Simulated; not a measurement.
# AcSe: single-point calculation

System: AcSe (slab, 8 atoms in the cell).
Method: DFT, PBE, plane waves, PAW.

The run did not end well. Figures and captions count atoms from 1; the log counts them from 0 in places.

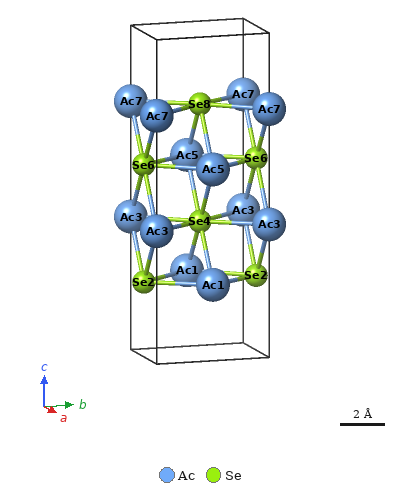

Figure 1. The structure as given in the input (ball-and-stick view of the cell of the calculation, with the vacuum cut short, seen slightly off an axis; atoms are numbered from 1 in the order of the input). Near neighbours in the crystal (not all of them lie inside the picture): Ac has 6 Se at 3.26 to 3.33 Å; Se has 6 Ac at 3.33 to 3.34 Å; Ac has 8 Se at 3.33 to 3.37 Å; Se has 8 Ac at 3.26 to 3.37 Å.

Input:
```yaml
crystal:
  lattice:
    - [3.8462791375, 0.0, 0.0]
    - [0.0, 5.4394601209, 0.0]
    - [0.0, 0.0, 23.1591901814]
  atoms:
    - { symbol: Ac, position: [0.0, 0.5, 0.3256717073] }
    - { symbol: Se, position: [0.5, 0.0, 0.3233025674] }
    - { symbol: Ac, position: [0.0, 0.0, 0.4410566423] }
    - { symbol: Se, position: [0.5, 0.5, 0.4394469715] }
    - { symbol: Ac, position: [0.0, 0.5, 0.5589432988] }
    - { symbol: Se, position: [0.5, 0.0, 0.5605529474] }
    - { symbol: Ac, position: [0.0, 0.0, 0.6743283294] }
    - { symbol: Se, position: [0.5, 0.5, 0.6766975359] }
  symmetry: { detect: false }
basis:
  ecutwfc: 600
  ecutrho_ratio: 5
kpoints:
  mp_grid: { grid: [9, 7, 1] }
hamiltonian:
  xc: pbe
scf:
  occupations: { method: gaussian, width: 0.1 }
  n_extra_bands: 2
output:
  forces: true
  eigenvalues: true
efield:
  axis: 3
  dipole_correction: true
  ramp_width: 0.04
```

Hardware: 2 threads of Arm Neoverse V2, 24 GiB of memory available, shared host.

Launch command:
```bash
dft run input.yaml --threads 2 --pin off --max-ram 5632MiB --backend cpu --events-out ev --progress --plain --runs-dir out
```

What the program printed:
```
scf.n_extra_bands = 2 over 74 filled bands (N_el = 148.0): the run solves 76 bands
Engine: dft, aarch64-unknown-linux-gnu
Pseudopotentials: kind: paw
Pseudopotential: Ac, paw, valence charge 21, recommended cutoff 590 eV (normal), Ac.paw
Pseudopotential: Se, paw, valence charge 16, recommended cutoff 420 eV (normal), Se.paw
Functional definition: PBE
  parameter kappa = 0.804
  parameter beta = 0.06672455060314922
  exchange = pbe_x(kappa = kappa, mu = beta*pi^2/3)
  correlation = pbe_c(beta = beta)
Crystal: 8 atoms, lattice volume = 484.529 Å³
Basis set: ecut = 600 eV, 16187 PW (Γ), exchange–correlation on 72×100×432 points (8 copies of the dense FFT grid, shifted against one another)
Bands: 76, of which v1, the nominal top of the filled ones, is band 74 counted from 1 (73 counted from 0)
Symmetry: 1 space group operations
k-points: 32 of 63 (time reversal used)
Non-local potential: Ac, projectors of the file, l = 0: 3, l = 1: 3, l = 2: 3, l = 3: 3
Non-local potential: Se, projectors of the file, l = 0: 2, l = 1: 2, l = 2: 3, l = 3: 1
PAW form: soft (Blöchl's): semilocal exchange-correlation on the pseudo side does not see the compensation charge
PAW one-centre angular grid: Ac, 590 points (default); XC on 64 Gauss nodes
PAW one-centre angular grid: Se, 590 points (default); XC on 64 Gauss nodes
Initial density: superposition of atomic densities (neutral atoms: chi_scale 0, normalization atom)
Initial wavefunctions: pseudopotential atomic-orbital guess
Functional: x = pbe(κ = 0.804, μ = 0.2195149727645171), c = pbe(β = 0.06672455060314922)
SCF iter   1: F=—  HF=-86028.126099 eV  |F-HF|=—  |Δ(HF+E_count)|=         —  Δρ=1.72e-2  dr2=1.16e1  ethr=3.10e-3  p=-0.000 e·Å  D=-6.19e-11 V/Å  ΔV_dip=0.00 eV  dr2_dipole=3.11e-8  V_vac-E_F(+/−)=5.26/5.26 eV  ⟨swp⟩=7.8  Hψ=10300  notcnv=0
efield: sawtooth ramp at fractional position 0.9800 (placed from the atoms, in the widest stretch of the axis that holds none; the zero of the levels goes with the place), width 0.0400; the density the first Hamiltonian is built on has a dipole p = -0.000 e·Å; the dipole correction subtracts the counter field D = -6.19e-11 V/Å, which shifts the + side's vacuum level by +0.00 eV against the − side's; the planar-averaged density in the ramp window peaks in size at 2.9e-6 e/Å³
preconditioner: auto → LDOS  [metal: Δε(μ)=0.050 eV  Ē_g=10.520 eV  σ=0.100 eV  W_gap=0.27  n_scr=96 (ndim 8)  ℏωp=13.1 eV  f_vac=0.469  D(μ)=4.50/eV (n_scr^D=18)  β→1.0]
SCF iter   2: F=—  HF=-86027.289504 eV  |F-HF|=—  |Δ(HF+E_count)|=   8.37e-1  Δρ=1.84e-2  dr2=2.07e1  ethr=3.10e-3  p=-0.001 e·Å  D=-3.99e-4 V/Å  ΔV_dip=0.01 eV  dr2_dipole=5.08e-3  V_vac-E_F(+/−)=0.89/0.88 eV  ⟨swp⟩=4.2  Hψ=4580  notcnv=0
SCF iter   3: F=—  HF=-86026.104985 eV  |F-HF|=—  |Δ(HF+E_count)|=    1.18e0  Δρ=4.97e-3  dr2=8.27e-1  ethr=3.10e-3  p=-0.000 e·Å  D=-2.52e-5 V/Å  ΔV_dip=0.00 eV  dr2_dipole=8.00e-7  V_vac-E_F(+/−)=2.96/2.96 eV  ⟨swp⟩=3.3  Hψ=3835  notcnv=0
SCF iter   4: F=—  HF=-86026.087625 eV  |F-HF|=—  |Δ(HF+E_count)|=   1.74e-2  Δρ=2.55e-3  dr2=3.71e-1  ethr=5.59e-4  p=0.001 e·Å  D=5.27e-4 V/Å  ΔV_dip=-0.01 eV  dr2_dipole=1.24e-4  V_vac-E_F(+/−)=2.73/2.74 eV  ⟨swp⟩=2.0  Hψ=2851  notcnv=0
SCF iter   5: F=—  HF=-86026.046126 eV  |F-HF|=—  |Δ(HF+E_count)|=   4.15e-2  Δρ=9.74e-4  dr2=4.04e-2  ethr=2.50e-4  p=0.001 e·Å  D=3.95e-4 V/Å  ΔV_dip=-0.01 eV  dr2_dipole=3.88e-5  V_vac-E_F(+/−)=2.33/2.34 eV  ⟨swp⟩=2.3  Hψ=3010  notcnv=0
SCF iter   6: F=—  HF=-86026.043374 eV  |F-HF|=—  |Δ(HF+E_count)|=   2.75e-3  Δρ=3.93e-4  dr2=6.64e-3  ethr=2.73e-5  p=0.001 e·Å  D=2.47e-4 V/Å  ΔV_dip=-0.01 eV  dr2_dipole=4.83e-6  V_vac-E_F(+/−)=2.14/2.15 eV  ⟨swp⟩=2.3  Hψ=3497  notcnv=0
SCF iter   7: F=—  HF=-86026.043032 eV  |F-HF|=—  |Δ(HF+E_count)|=   3.42e-4  Δρ=2.05e-4  dr2=1.33e-3  ethr=4.49e-6  p=0.000 e·Å  D=8.98e-5 V/Å  ΔV_dip=-0.00 eV  dr2_dipole=3.67e-8  V_vac-E_F(+/−)=2.04/2.04 eV  ⟨swp⟩=2.1  Hψ=3032  notcnv=0
SCF iter   8: F=—  HF=-86026.042979 eV  |F-HF|=—  |Δ(HF+E_count)|=   5.33e-5  Δρ=8.71e-5  dr2=4.92e-4  ethr=9.02e-7  p=0.000 e·Å  D=5.60e-5 V/Å  ΔV_dip=-0.00 eV  dr2_dipole=1.46e-7  V_vac-E_F(+/−)=2.01/2.01 eV  ⟨swp⟩=2.1  Hψ=3161  notcnv=0
SCF iter   9: F=—  HF=-86026.042944 eV  |F-HF|=—  |Δ(HF+E_count)|=   3.46e-5  Δρ=2.64e-5  dr2=1.22e-5  ethr=3.33e-7  p=0.000 e·Å  D=2.20e-5 V/Å  ΔV_dip=-0.00 eV  dr2_dipole=3.79e-8  V_vac-E_F(+/−)=1.98/1.98 eV  ⟨swp⟩=2.3  Hψ=2927  notcnv=0
SCF iter  10: F=—  HF=-86026.043576 eV  |F-HF|=—  |Δ(HF+E_count)|=   6.32e-4  Δρ=2.91e-4  dr2=2.03e-3  ethr=8.25e-9  p=0.000 e·Å  D=3.51e-6 V/Å  ΔV_dip=-0.00 eV  dr2_dipole=1.09e-6  V_vac-E_F(+/−)=1.97/1.97 eV  ⟨swp⟩=4.2  Hψ=4255  notcnv=0
SCF iter  11: F=—  HF=-86026.043576 eV  |F-HF|=—  |Δ(HF+E_count)|=   1.83e-7  Δρ=2.92e-4  dr2=2.00e-3  ethr=8.25e-9  p=0.000 e·Å  D=6.04e-6 V/Å  ΔV_dip=-0.00 eV  dr2_dipole=1.13e-6  V_vac-E_F(+/−)=1.97/1.97 eV  ⟨swp⟩=1.5  Hψ=2487  notcnv=0
SCF iter  12: F=—  HF=-86026.043568 eV  |F-HF|=—  |Δ(HF+E_count)|=   7.80e-6  Δρ=2.83e-4  dr2=1.93e-3  ethr=8.25e-9  p=0.000 e·Å  D=6.61e-6 V/Å  ΔV_dip=-0.00 eV  dr2_dipole=1.39e-8  V_vac-E_F(+/−)=1.97/1.97 eV  ⟨swp⟩=1.9  Hψ=2627  notcnv=0
SCF iter  13: F=—  HF=-86026.043577 eV  |F-HF|=—  |Δ(HF+E_count)|=   8.31e-6  Δρ=2.88e-4  dr2=2.03e-3  ethr=8.25e-9  p=0.000 e·Å  D=7.90e-6 V/Å  ΔV_dip=-0.00 eV  dr2_dipole=2.76e-7  V_vac-E_F(+/−)=1.97/1.97 eV  ⟨swp⟩=1.7  Hψ=2554  notcnv=0
SCF iter  14: F=—  HF=-86026.043567 eV  |F-HF|=—  |Δ(HF+E_count)|=   1.00e-5  Δρ=2.83e-4  dr2=1.92e-3  ethr=8.25e-9  p=0.000 e·Å  D=5.04e-6 V/Å  ΔV_dip=-0.00 eV  dr2_dipole=3.27e-7  V_vac-E_F(+/−)=1.97/1.97 eV  ⟨swp⟩=1.7  Hψ=2479  notcnv=0
SCF iter  15: F=—  HF=-86026.043578 eV  |F-HF|=—  |Δ(HF+E_count)|=   1.14e-5  Δρ=2.91e-4  dr2=2.03e-3  ethr=8.25e-9  p=0.000 e·Å  D=6.38e-6 V/Å  ΔV_dip=-0.00 eV  dr2_dipole=2.31e-7  V_vac-E_F(+/−)=1.97/1.97 eV  ⟨swp⟩=1.4  Hψ=2468  notcnv=0
SCF iter  16: F=—  HF=-86026.043559 eV  |F-HF|=—  |Δ(HF+E_count)|=   1.89e-5  Δρ=2.78e-4  dr2=1.86e-3  ethr=8.25e-9  p=0.000 e·Å  D=5.16e-6 V/Å  ΔV_dip=-0.00 eV  dr2_dipole=2.18e-7  V_vac-E_F(+/−)=1.97/1.97 eV  ⟨swp⟩=2.0  Hψ=2553  notcnv=0
SCF iter  17: F=—  HF=-86026.043567 eV  |F-HF|=—  |Δ(HF+E_count)|=   7.67e-6  Δρ=2.82e-4  dr2=1.93e-3  ethr=8.25e-9  p=0.000 e·Å  D=3.50e-6 V/Å  ΔV_dip=-0.00 eV  dr2_dipole=8.01e-7  V_vac-E_F(+/−)=1.97/1.97 eV  ⟨swp⟩=1.7  Hψ=2558  notcnv=0
SCF iter  18: F=—  HF=-86026.043475 eV  |F-HF|=—  |Δ(HF+E_count)|=   9.17e-5  Δρ=2.36e-4  dr2=9.36e-4  ethr=8.25e-9  p=-0.000 e·Å  D=-3.80e-6 V/Å  ΔV_dip=0.00 eV  dr2_dipole=4.66e-6  V_vac-E_F(+/−)=1.98/1.98 eV  ⟨swp⟩=3.6  Hψ=3601  notcnv=0
SCF iter  19: F=—  HF=-86026.043342 eV  |F-HF|=—  |Δ(HF+E_count)|=   1.33e-4  Δρ=1.31e-4  dr2=1.41e-4  ethr=8.25e-9  p=-0.000 e·Å  D=-1.87e-5 V/Å  ΔV_dip=0.00 eV  dr2_dipole=1.99e-7  V_vac-E_F(+/−)=1.98/1.98 eV  ⟨swp⟩=4.3  Hψ=4586  notcnv=0
SCF iter  20: F=—  HF=-86026.043404 eV  |F-HF|=—  |Δ(HF+E_count)|=   6.21e-5  Δρ=3.37e-4  dr2=3.32e-3  ethr=8.25e-9  p=-0.000 e·Å  D=-3.04e-5 V/Å  ΔV_dip=0.00 eV  dr2_dipole=2.62e-4  V_vac-E_F(+/−)=1.98/1.98 eV  ⟨swp⟩=4.6  Hψ=4075  notcnv=1  recentre
SCF iter  21: F=—  HF=-86026.043373 eV  |F-HF|=—  |Δ(HF+E_count)|=   3.11e-5  Δρ=1.62e-4  dr2=7.26e-4  ethr=8.25e-9  p=-0.000 e·Å  D=-1.70e-5 V/Å  ΔV_dip=0.00 eV  dr2_dipole=5.84e-5  V_vac-E_F(+/−)=1.98/1.98 eV  ⟨swp⟩=4.0  Hψ=3828  notcnv=1
SCF iter  22: F=—  HF=-86026.043385 eV  |F-HF|=—  |Δ(HF+E_count)|=   1.17e-5  Δρ=7.26e-5  dr2=1.39e-4  ethr=8.25e-9  p=-0.000 e·Å  D=-1.57e-5 V/Å  ΔV_dip=0.00 eV  dr2_dipole=5.53e-7  V_vac-E_F(+/−)=1.98/1.98 eV  ⟨swp⟩=3.4  Hψ=3051  notcnv=0
SCF iter  23: F=—  HF=-86026.043375 eV  |F-HF|=—  |Δ(HF+E_count)|=   9.94e-6  Δρ=2.49e-5  dr2=1.44e-5  ethr=8.25e-9  p=-0.000 e·Å  D=-1.70e-5 V/Å  ΔV_dip=0.00 eV  dr2_dipole=4.74e-7  V_vac-E_F(+/−)=1.98/1.98 eV  ⟨swp⟩=2.7  Hψ=3508  notcnv=0
SCF iter  24: F=—  HF=-86026.043379 eV  |F-HF|=—  |Δ(HF+E_count)|=   3.66e-6  Δρ=4.03e-5  dr2=3.52e-5  ethr=8.25e-9  p=-0.000 e·Å  D=-1.43e-5 V/Å  ΔV_dip=0.00 eV  dr2_dipole=2.79e-7  V_vac-E_F(+/−)=1.98/1.98 eV  ⟨swp⟩=2.7  Hψ=3530  notcnv=0  recentre
SCF iter  25: F=—  HF=-86026.043375 eV  |F-HF|=—  |Δ(HF+E_count)|=   3.22e-6  Δρ=1.40e-5  dr2=4.80e-6  ethr=8.25e-9  p=-0.000 e·Å  D=-9.10e-6 V/Å  ΔV_dip=0.00 eV  dr2_dipole=3.48e-7  V_vac-E_F(+/−)=1.98/1.98 eV  ⟨swp⟩=2.6  Hψ=3479  notcnv=0
SCF iter  26: F=—  HF=-86026.043375 eV  |F-HF|=—  |Δ(HF+E_count)|=   2.05e-8  Δρ=1.03e-5  dr2=3.07e-6  ethr=3.25e-9  p=-0.000 e·Å  D=-4.05e-6 V/Å  ΔV_dip=0.00 eV  dr2_dipole=2.50e-7  V_vac-E_F(+/−)=1.98/1.98 eV  ⟨swp⟩=2.0  Hψ=2552  notcnv=0
SCF iter  27: F=—  HF=-86026.043375 eV  |F-HF|=—  |Δ(HF+E_count)|=   1.47e-8  Δρ=9.39e-6  dr2=2.55e-6  ethr=2.08e-9  p=-0.000 e·Å  D=-1.41e-6 V/Å  ΔV_dip=0.00 eV  dr2_dipole=1.94e-7  V_vac-E_F(+/−)=1.98/1.98 eV  ⟨swp⟩=1.3  Hψ=2444  notcnv=0
SCF iter  28: F=—  HF=-86026.043377 eV  |F-HF|=—  |Δ(HF+E_count)|=   1.56e-6  Δρ=1.28e-4  dr2=4.80e-4  ethr=1.73e-9  p=0.000 e·Å  D=8.45e-8 V/Å  ΔV_dip=-0.00 eV  dr2_dipole=3.94e-5  V_vac-E_F(+/−)=1.98/1.98 eV  ⟨swp⟩=2.7  Hψ=2650  notcnv=1  recentre
SCF iter  29: F=—  HF=-86026.043379 eV  |F-HF|=—  |Δ(HF+E_count)|=   2.45e-6  Δρ=2.12e-4  dr2=1.32e-3  ethr=1.73e-9  p=-0.000 e·Å  D=-5.75e-7 V/Å  ΔV_dip=0.00 eV  dr2_dipole=1.06e-4  V_vac-E_F(+/−)=1.98/1.98 eV  ⟨swp⟩=2.5  Hψ=2578  notcnv=1
SCF iter  30: F=—  HF=-86026.043401 eV  |F-HF|=—  |Δ(HF+E_count)|=   2.20e-5  Δρ=3.19e-4  dr2=2.57e-3  ethr=1.73e-9  p=-0.000 e·Å  D=-2.91e-6 V/Å  ΔV_dip=0.00 eV  dr2_dipole=5.80e-5  V_vac-E_F(+/−)=1.98/1.98 eV  ⟨swp⟩=3.4  Hψ=2841  notcnv=1
SCF iter  31: F=—  HF=-86026.043398 eV  |F-HF|=—  |Δ(HF+E_count)|=   3.09e-6  Δρ=3.08e-4  dr2=2.35e-3  ethr=1.73e-9  p=-0.000 e·Å  D=-1.79e-6 V/Å  ΔV_dip=0.00 eV  dr2_dipole=2.86e-5  V_vac-E_F(+/−)=1.98/1.98 eV  ⟨swp⟩=2.7  Hψ=2570  notcnv=1
SCF iter  32: F=—  HF=-86026.043387 eV  |F-HF|=—  |Δ(HF+E_count)|=   1.08e-5  Δρ=3.01e-4  dr2=2.25e-3  ethr=1.73e-9  p=-0.000 e·Å  D=-8.31e-7 V/Å  ΔV_dip=0.00 eV  dr2_dipole=2.84e-5  V_vac-E_F(+/−)=1.98/1.98 eV  ⟨swp⟩=1.9  Hψ=2512  notcnv=0
SCF iter  33: F=—  HF=-86026.043389 eV  |F-HF|=—  |Δ(HF+E_count)|=   1.78e-6  Δρ=3.02e-4  dr2=2.26e-3  ethr=1.73e-9  p=-0.000 e·Å  D=-2.14e-6 V/Å  ΔV_dip=0.00 eV  dr2_dipole=2.83e-5  V_vac-E_F(+/−)=1.98/1.98 eV  ⟨swp⟩=1.1  Hψ=2434  notcnv=0
SCF iter  34: F=—  HF=-86026.043398 eV  |F-HF|=—  |Δ(HF+E_count)|=   8.80e-6  Δρ=3.05e-4  dr2=2.28e-3  ethr=1.73e-9  p=-0.000 e·Å  D=-1.23e-6 V/Å  ΔV_dip=0.00 eV  dr2_dipole=1.80e-5  V_vac-E_F(+/−)=1.98/1.98 eV  ⟨swp⟩=2.6  Hψ=2614  notcnv=0
SCF iter  35: F=—  HF=-86026.043392 eV  |F-HF|=—  |Δ(HF+E_count)|=   5.64e-6  Δρ=3.01e-4  dr2=2.23e-3  ethr=1.73e-9  p=0.000 e·Å  D=1.26e-6 V/Å  ΔV_dip=-0.00 eV  dr2_dipole=1.84e-5  V_vac-E_F(+/−)=1.98/1.98 eV  ⟨swp⟩=1.5  Hψ=2567  notcnv=0
SCF iter  36: F=—  HF=-86026.043386 eV  |F-HF|=—  |Δ(HF+E_count)|=   6.13e-6  Δρ=2.97e-4  dr2=2.16e-3  ethr=1.73e-9  p=-0.000 e·Å  D=-3.66e-7 V/Å  ΔV_dip=0.00 eV  dr2_dipole=1.78e-5  V_vac-E_F(+/−)=1.98/1.98 eV  ⟨swp⟩=1.5  Hψ=2477  notcnv=0
SCF iter  37: F=—  HF=-86026.043368 eV  |F-HF|=—  |Δ(HF+E_count)|=   1.79e-5  Δρ=2.83e-4  dr2=1.98e-3  ethr=1.73e-9  p=0.000 e·Å  D=6.78e-7 V/Å  ΔV_dip=-0.00 eV  dr2_dipole=1.73e-5  V_vac-E_F(+/−)=1.98/1.98 eV  ⟨swp⟩=2.5  Hψ=3171  notcnv=0
SCF iter  38: F=—  HF=-86026.043337 eV  |F-HF|=—  |Δ(HF+E_count)|=   3.10e-5  Δρ=2.64e-4  dr2=1.83e-3  ethr=1.73e-9  p=0.000 e·Å  D=8.81e-6 V/Å  ΔV_dip=-0.00 eV  dr2_dipole=5.53e-5  V_vac-E_F(+/−)=1.98/1.98 eV  ⟨swp⟩=4.6  Hψ=5046  notcnv=1
SCF iter  39: F=—  HF=-86026.043482 eV  |F-HF|=—  |Δ(HF+E_count)|=   1.45e-4  Δρ=2.51e-4  dr2=1.57e-3  ethr=1.73e-9  p=0.000 e·Å  D=8.51e-6 V/Å  ΔV_dip=-0.00 eV  dr2_dipole=6.18e-5  V_vac-E_F(+/−)=1.97/1.97 eV  ⟨swp⟩=5.9  Hψ=6240  notcnv=1
SCF iter  40: F=—  HF=-86026.043415 eV  |F-HF|=—  |Δ(HF+E_count)|=   6.70e-5  Δρ=1.65e-4  dr2=7.15e-4  ethr=1.73e-9  p=0.000 e·Å  D=2.97e-6 V/Å  ΔV_dip=-0.00 eV  dr2_dipole=3.67e-5  V_vac-E_F(+/−)=1.98/1.98 eV  ⟨swp⟩=4.2  Hψ=5898  notcnv=0
SCF iter  41: F=—  HF=-86026.043389 eV  |F-HF|=—  |Δ(HF+E_count)|=   2.58e-5  Δρ=1.25e-4  dr2=4.41e-4  ethr=1.73e-9  p=-0.000 e·Å  D=-1.27e-6 V/Å  ΔV_dip=0.00 eV  dr2_dipole=3.04e-5  V_vac-E_F(+/−)=1.98/1.98 eV  ⟨swp⟩=3.5  Hψ=4956  notcnv=0
SCF iter  42: F=—  HF=-86026.043391 eV  |F-HF|=—  |Δ(HF+E_count)|=   1.65e-6  Δρ=1.28e-4  dr2=4.57e-4  ethr=1.73e-9  p=-0.000 e·Å  D=-1.03e-6 V/Å  ΔV_dip=0.00 eV  dr2_dipole=3.07e-5  V_vac-E_F(+/−)=1.98/1.98 eV  ⟨swp⟩=1.5  Hψ=2493  notcnv=0
SCF iter  43: F=—  HF=-86026.043379 eV  |F-HF|=—  |Δ(HF+E_count)|=   1.25e-5  Δρ=1.06e-4  dr2=3.32e-4  ethr=1.73e-9  p=-0.000 e·Å  D=-4.54e-6 V/Å  ΔV_dip=0.00 eV  dr2_dipole=2.75e-5  V_vac-E_F(+/−)=1.98/1.98 eV  ⟨swp⟩=3.4  Hψ=3584  notcnv=0
SCF iter  44: F=—  HF=-86026.043379 eV  |F-HF|=—  |Δ(HF+E_count)|=   1.90e-7  Δρ=1.07e-4  dr2=3.35e-4  ethr=1.73e-9  p=-0.000 e·Å  D=-6.40e-6 V/Å  ΔV_dip=0.00 eV  dr2_dipole=2.77e-5  V_vac-E_F(+/−)=1.98/1.98 eV  ⟨swp⟩=1.0  Hψ=2432  notcnv=0
SCF iter  45: F=—  HF=-86026.043377 eV  |F-HF|=—  |Δ(HF+E_count)|=   1.62e-6  Δρ=1.04e-4  dr2=3.19e-4  ethr=1.73e-9  p=-0.000 e·Å  D=-3.39e-6 V/Å  ΔV_dip=0.00 eV  dr2_dipole=2.66e-5  V_vac-E_F(+/−)=1.98/1.98 eV  ⟨swp⟩=2.4  Hψ=3008  notcnv=0
SCF iter  46: F=—  HF=-86026.043375 eV  |F-HF|=—  |Δ(HF+E_count)|=   2.20e-6  Δρ=1.00e-4  dr2=2.94e-4  ethr=1.73e-9  p=0.000 e·Å  D=7.08e-7 V/Å  ΔV_dip=-0.00 eV  dr2_dipole=2.33e-5  V_vac-E_F(+/−)=1.98/1.98 eV  ⟨swp⟩=1.0  Hψ=6135  notcnv=0
```

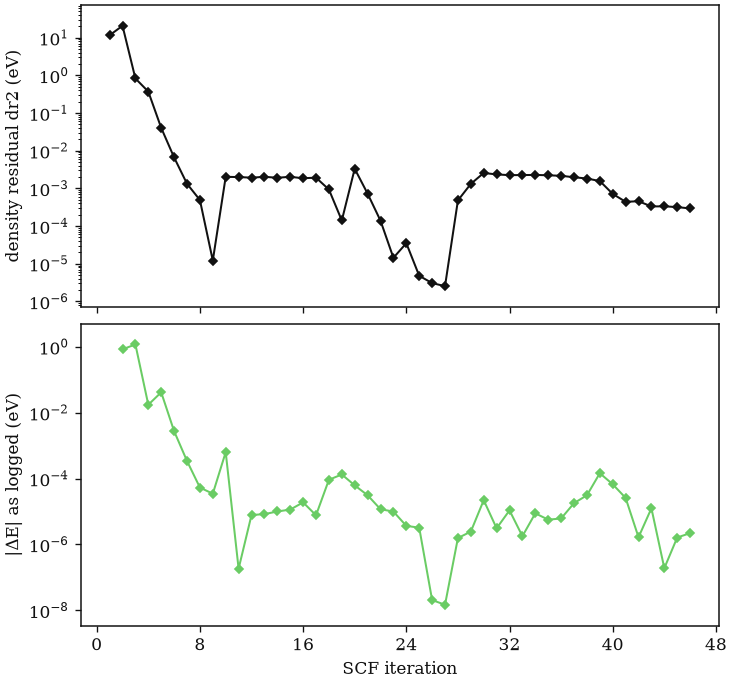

Figure 2. Convergence of the self-consistent field: density residual dr2 and size of the energy change against the SCF iteration. The run ended after 46 iterations.

```
Mixer restart at iter 46: flushing history
iteration 46: the SCF's residuals had fallen too slowly under its mixing. It goes on by minimising its free energy, and can end on another state than longer mixing would; under `scf.algorithm: density_mixing` no SCF does so, but by `scf.convergence.dm_fallback`
```

What the run reported:

| quantity | value |
| --- | --- |
| outcome | stopped at the time limit |
| wall time | 6.8 min (CPU time 14 min) |
| peak memory | 3.7 GiB |

Settings noted for this run: scf.n_extra_bands set to 2; crystal.symmetry set to {"detect": false}. The run was cut off by its time limit, so the output is incomplete.
